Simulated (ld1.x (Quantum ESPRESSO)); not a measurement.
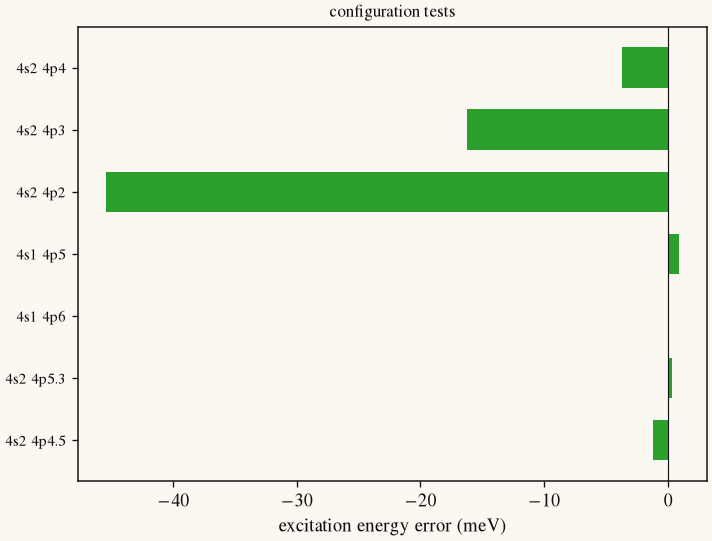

Fig. 1: Errors, all-electron minus pseudo, of the energies of valence configurations relative to the unpolarised reference 4s2 4p5.

- Worst configuration: 4s2 4p2 (charge +3): the error is -45 meV on an all-electron energy of +69.30 eV relative to the reference, or 0.066 %. The potential isn't sound: its ghost test gives ghost state below the valence levels: d at -157.1 eV.

**Pseudopotential generation for Br (part 1 of 2)**

- system: bromine (Br, Z = 35), core [Ar] 3d10, reference valence 4s2 4p5, valence charge 7.
- method: TM potential, PBE, scalar-relativistic, made with ld1.x (Quantum ESPRESSO) 7.5

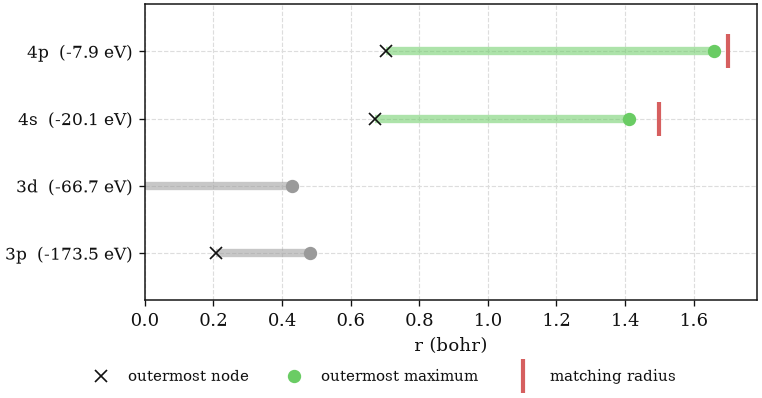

Fig. 2: Outer shells of the all-electron reference atom: each bar runs from the outermost node (or the nucleus) to the outermost maximum of u(r); the tick is the radius chosen for the pseudo-wave. Shells without a tick have no pseudo-wave of their own. Levels, nodes and maxima are from ld1.x, scalar-relativistic.

- Radii against the shells: 4s: 1.50 bohr, outside the maximum; 4p: 1.70 bohr, outside the maximum.

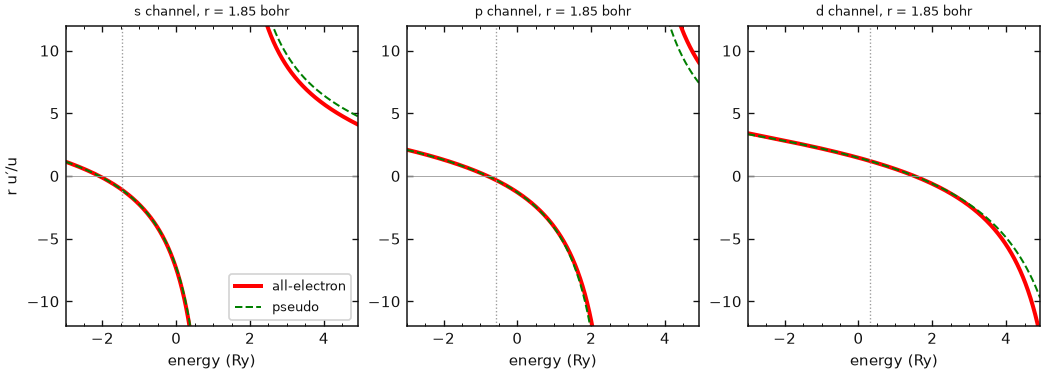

Fig. 3: Logarithmic derivatives r u′/u at the test radius against energy, all-electron atom (solid) and pseudo-atom (dashed). Here u = r R(r). The dotted line marks the reference energy of the channel.

- Ghost states: the plot shows none: pseudo and all-electron curves have the same branches in all channels drawn. The separate test gives: ghost state below the valence levels: d at -157.1 eV. The bound ghosts lie below the range of the plot.
- Zeros of the logarithmic derivative: s: all-electron -2.1 Ry, pseudo -2.1 Ry; p: all-electron -0.8 Ry, pseudo -0.8 Ry; d: all-electron 1.5 Ry, pseudo 1.5 Ry.

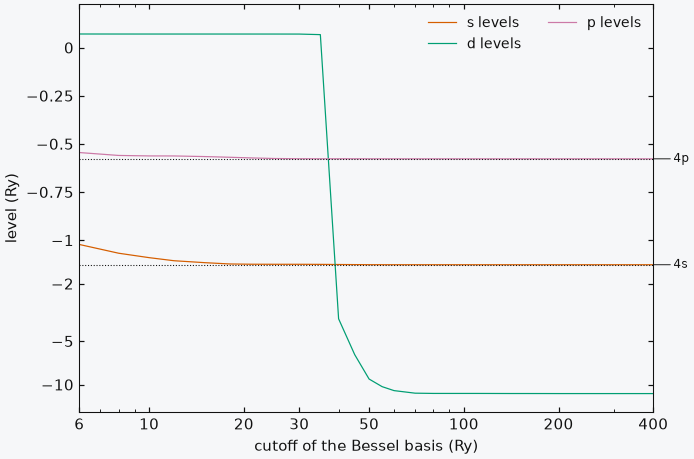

Fig. 4: The pseudo-atom Hamiltonian at the reference potential is diagonalised in spherical Bessel functions (20 bohr box) up to the cutoff. Curves: the lowest levels of each channel that holds a bound state. Dotted lines: the all-electron valence levels.

- Ghost states: ghost state below the valence levels: d at -157.1 eV. A ghost is a state of the pseudo-atom that lies below a valence level of its channel, or is bound in a channel without one, and matches no all-electron valence level; bound levels above the valence ones can be real empty states. In Ry: d -11.54.
- All-electron valence levels: 4s: -1.48 Ry; 4p: -0.58 Ry.
- Onset of the ghost: the lowest d curve lies clearly below zero from about 40 Ry on and ends at -11.54 Ry. A test at a low cutoff would miss it.

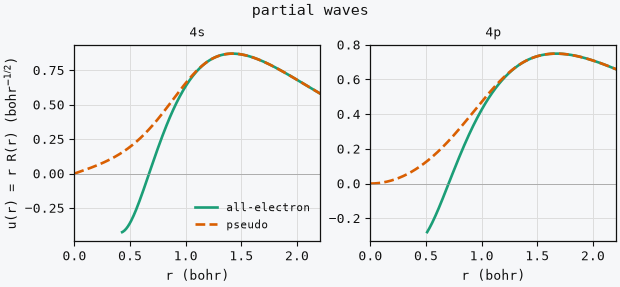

Fig. 5: Pseudo-waves (dashed) against the all-electron radial functions (solid). The innermost oscillations of some all-electron curves aren't drawn. Reference configuration 4s2 4p5.

- Matching radii: 4s at 1.50 bohr; 4p at 1.70 bohr. The curves merge smoothly, so the plot gives these only roughly.
- Nodes of the pseudo-waves: 4s has no node; 4p has no node.

These pictures come from the run below.

## The input
```
 &input
   title='Br', zed=35., rel=1, dft='PBE', iswitch=3,
   config='[Ar] 3d10 4s2 4p5 4d-2',
   nld=3, rlderiv=1.85, eminld=-3.0, emaxld=5.0, deld=0.02
 /
 &inputp
   pseudotype=2, tm=.true., lloc=1,
   nlcc=.false.,
   file_pseudopw='Br.UPF', file_wfcaegen='ae.wfc', file_wfcncgen='nc.wfc', file_beta='beta', file_chi='chi'
 /
3
4S  1  0   2.00   0.00  1.50  1.50  0.0
4D  3  2  -2.00   0.30  1.55  1.55  0.0
4P  2  1   5.00   0.00  1.70  1.70  0.0
 &test
   configts(1)='4s2 4p5'
 /
```

## Input of the test run
```
 &input
   title='Br', zed=35., rel=1, dft='PBE', iswitch=2,
   config='[Ar] 3d10 4s2 4p5 4d-2'
 /
 &test
   file_pseudo='Br.UPF', nconf=8,
   configts(1)='4s2 4p5',
   configts(2)='4s2 4p4',
   configts(3)='4s2 4p3',
   configts(4)='4s2 4p2',
   configts(5)='4s1 4p5',
   configts(6)='4s1 4p6',
   configts(7)='4s2 4p5.3',
   configts(8)='4s2 4p4.5'
 /
```

Launched with:
```bash
ld1.x < Br.in > Br.out
```

## Log
```
     Program LD1 v.7.5
     --------------------------- All-electron run ----------------------------

     Br
     scalar relativistic calculation

     atomic number is 35.00
     dft =PBE   lsd =0 sic =0 latt =0  beta=0.20 tr2=1.0E-14
     Exchange-correlation= PBE
                           (   1   4   3   4   0   0   0)
     mesh =1213 r(mesh) =  98.95369 a.u. xmin = -7.00 dx = 0.01250
     1 Ry =  13.60569312 eV, c = 137.03599908

     n l     nl                  e(Ry)          e(Ha)          e(eV)
     1 0     1S 1( 2.00)      -978.8645      -489.4322    -13318.1300
     2 0     2S 1( 2.00)      -127.3806       -63.6903     -1733.1013
     2 1     2P 1( 6.00)      -112.3470       -56.1735     -1528.5587
     3 0     3S 1( 2.00)       -17.4982        -8.7491      -238.0753
     3 1     3P 1( 6.00)       -12.7514        -6.3757      -173.4923
     3 2     3D 1(10.00)        -4.9037        -2.4519       -66.7184
     4 0     4S 1( 2.00)        -1.4798        -0.7399       -20.1342
     4 1     4P 1( 5.00)        -0.5777        -0.2888        -7.8596

     final scf error:  9.2E-15 reached in  38 iterations

     Etot =   -5212.829535 Ry,   -2606.414768 Ha,  -70924.158959 eV

     Ekin =    5325.613312 Ry,    2662.806656 Ha,   72458.660419 eV
     Encl =  -12569.667307 Ry,   -6284.833654 Ha, -171019.036043 eV
     Eh   =    2215.406330 Ry,    1107.703165 Ha,   30142.138670 eV
     Exc  =    -184.181870 Ry,     -92.090935 Ha,   -2505.922004 eV

     normalization and overlap integrals

     s(1S/1S) =  1.000000  <r> =   0.0427  <r2> =    0.0025  r(max) =   0.0279
     s(2S/2S) =  1.000000  <r> =   0.1895  <r2> =    0.0424  r(max) =   0.1584
     s(2P/2P) =  1.000000  <r> =   0.1654  <r2> =    0.0335  r(max) =   0.1280
     s(3S/3S) =  1.000000  <r> =   0.5514  <r2> =    0.3498  r(max) =   0.4817
     s(3P/3P) =  1.000000  <r> =   0.5641  <r2> =    0.3728  r(max) =   0.4817
     s(3D/3D) =  1.000000  <r> =   0.5904  <r2> =    0.4326  r(max) =   0.4305
     s(4S/4S) =  1.000000  <r> =   1.6749  <r2> =    3.2214  r(max) =   1.4115
     s(4P/4P) =  1.000000  <r> =   2.1055  <r2> =    5.2358  r(max) =   1.6606

     ------------------------ End of All-electron run ------------------------

     --------------------- Generating NC pseudopotential ---------------------

      Generating local pot.: lloc=1, matching radius rcloc =   1.7000

      Wfc   4S  rcut= 1.484  Using Troullier-Martins method

      Wfc   4D  rcut= 1.560  Using Troullier-Martins method

     ------------------- End of pseudopotential generation -------------------

     --------------------------- All-electron run ----------------------------

     Br
     scalar relativistic calculation

     atomic number is 35.00
     dft =PBE   lsd =0 sic =0 latt =0  beta=0.20 tr2=1.0E-14
     Exchange-correlation= PBE
                           (   1   4   3   4   0   0   0)
     mesh =1213 r(mesh) =  98.95369 a.u. xmin = -7.00 dx = 0.01250
     1 Ry =  13.60569312 eV, c = 137.03599908

     n l     nl                  e(Ry)          e(Ha)          e(eV)
     1 0     1S 1( 2.00)      -978.8645      -489.4322    -13318.1300
     2 0     2S 1( 2.00)      -127.3806       -63.6903     -1733.1013
     2 1     2P 1( 6.00)      -112.3470       -56.1735     -1528.5587
     3 0     3S 1( 2.00)       -17.4982        -8.7491      -238.0753
     3 1     3P 1( 6.00)       -12.7514        -6.3757      -173.4923
     3 2     3D 1(10.00)        -4.9037        -2.4519       -66.7184
     4 0     4S 1( 2.00)        -1.4798        -0.7399       -20.1342
     4 1     4P 1( 5.00)        -0.5777        -0.2888        -7.8596

     final scf error:  9.2E-15 reached in  38 iterations

     Etot =   -5212.829535 Ry,   -2606.414768 Ha,  -70924.158959 eV

     Ekin =    5325.613312 Ry,    2662.806656 Ha,   72458.660419 eV
     Encl =  -12569.667307 Ry,   -6284.833654 Ha, -171019.036043 eV
     Eh   =    2215.406330 Ry,    1107.703165 Ha,   30142.138670 eV
     Exc  =    -184.181870 Ry,     -92.090935 Ha,   -2505.922004 eV

     normalization and overlap integrals

     s(1S/1S) =  1.000000  <r> =   0.0427  <r2> =    0.0025  r(max) =   0.0279
     s(2S/2S) =  1.000000  <r> =   0.1895  <r2> =    0.0424  r(max) =   0.1584
     s(2P/2P) =  1.000000  <r> =   0.1654  <r2> =    0.0335  r(max) =   0.1280
     s(3S/3S) =  1.000000  <r> =   0.5514  <r2> =    0.3498  r(max) =   0.4817
     s(3P/3P) =  1.000000  <r> =   0.5641  <r2> =    0.3728  r(max) =   0.4817
     s(3D/3D) =  1.000000  <r> =   0.5904  <r2> =    0.4326  r(max) =   0.4305
     s(4S/4S) =  1.000000  <r> =   1.6749  <r2> =    3.2214  r(max) =   1.4115
     s(4P/4P) =  1.000000  <r> =   2.1055  <r2> =    5.2358  r(max) =   1.6606

     ------------------------ End of All-electron run ------------------------

     Computing logarithmic derivative in   1.84674
     Computing logarithmic derivative in   1.84674
     Computing the partial wave expansion
     R is outside the sphere for l=    0 j= 0.00
       no projector for channel:   1
     R is outside the sphere for l=    2 j= 0.00

     ---------------------- Testing the pseudopotential ----------------------

     Br
     scalar relativistic calculation

     atomic number is 35.00   valence charge is  7.00
     dft =PBE   lsd =0 sic =0 latt =0  beta=0.20 tr2=1.0E-14
     mesh =1213 r(mesh) =  98.95369 xmin = -7.00 dx = 0.01250

     n l     nl             e AE (Ry)        e PS (Ry)    De AE-PS (Ry)
     1 0     4S   1( 2.00)       -1.47984       -1.47985        0.00001
     2 1     4P   1( 5.00)       -0.57767       -0.57767        0.00000

     eps = 2.1E-16  iter = 13

     Etot =   -5212.829535 Ry,   -2606.414768 Ha,  -70924.158959 eV
     Etotps =   -26.743153 Ry,     -13.371576 Ha,    -363.859130 eV

     Ekin =       8.518148 Ry,       4.259074 Ha,     115.895304 eV
     Encl =     -52.676521 Ry,     -26.338260 Ha,    -716.700574 eV
     Ehrt =      22.374369 Ry,      11.187184 Ha,     304.418794 eV
     Ecxc =      -5.032888 Ry,      -2.516444 Ha,     -68.475926 eV
     Epseu=       0.073739 Ry,       0.036870 Ha,       1.003272 eV

     ---------------------- End of pseudopotential test ----------------------
```

## Output of the test run (extracts)
```
     ---------------------- Testing the pseudopotential ----------------------

     Br
     scalar relativistic calculation

     atomic number is 35.00   valence charge is  7.00
     dft =PBE   lsd =0 sic =0 latt =0  beta=0.20 tr2=1.0E-14
     mesh =1213 r(mesh) =  98.95369 xmin = -7.00 dx = 0.01250

     n l     nl             e AE (Ry)        e PS (Ry)    De AE-PS (Ry)
     1 0     4S   1( 2.00)       -1.47984       -1.47985        0.00001
     2 1     4P   1( 5.00)       -0.57767       -0.57767        0.00000

     eps = 3.8E-16  iter = 13

     Etot =   -5212.829535 Ry,   -2606.414768 Ha,  -70924.158959 eV
     Etotps =   -26.743153 Ry,     -13.371576 Ha,    -363.859130 eV

     Ekin =       8.518148 Ry,       4.259074 Ha,     115.895304 eV
     Encl =     -52.676521 Ry,     -26.338260 Ha,    -716.700574 eV
     Ehrt =      22.374369 Ry,      11.187184 Ha,     304.418794 eV
     Ecxc =      -5.032888 Ry,      -2.516444 Ha,     -68.475926 eV
     Epseu=       0.073739 Ry,       0.036870 Ha,       1.003272 eV

     ---------------------- End of pseudopotential test ----------------------

     ---------------------- Testing the pseudopotential ----------------------

     Br
     scalar relativistic calculation

     atomic number is 35.00   valence charge is  7.00
     dft =PBE   lsd =0 sic =0 latt =0  beta=0.20 tr2=1.0E-14
     mesh =1213 r(mesh) =  98.95369 xmin = -7.00 dx = 0.01250

     n l     nl             e AE (Ry)        e PS (Ry)    De AE-PS (Ry)
     1 0     4S   1( 2.00)       -2.23398       -2.23406        0.00008
     2 1     4P   1( 4.00)       -1.28406       -1.28435        0.00029

     eps = 6.7E-15  iter = 12

     Etot =   -5211.906836 Ry,   -2605.953418 Ha,  -70911.604995 eV
     Etotps =   -25.820183 Ry,     -12.910092 Ha,    -351.301489 eV
     dEtot_ae =       0.922699 Ry
     dEtot_ps =       0.922970 Ry,   Delta E=      -0.000270 Ry

     Ekin =       7.975449 Ry,       3.987725 Ha,     108.511513 eV
     Encl =     -46.983451 Ry,     -23.491726 Ha,    -639.242421 eV
     Ehrt =      17.500333 Ry,       8.750167 Ha,     238.104162 eV
     Ecxc =      -4.392418 Ry,      -2.196209 Ha,     -59.761893 eV
     Epseu=       0.079904 Ry,       0.039952 Ha,       1.087150 eV

     ---------------------- End of pseudopotential test ----------------------
```

(Continued in part 2.) Outcome of the run: generated, with a ghost state.

Run time: the run behind this took 1.8 s of wall time on one thread (processor not recorded).
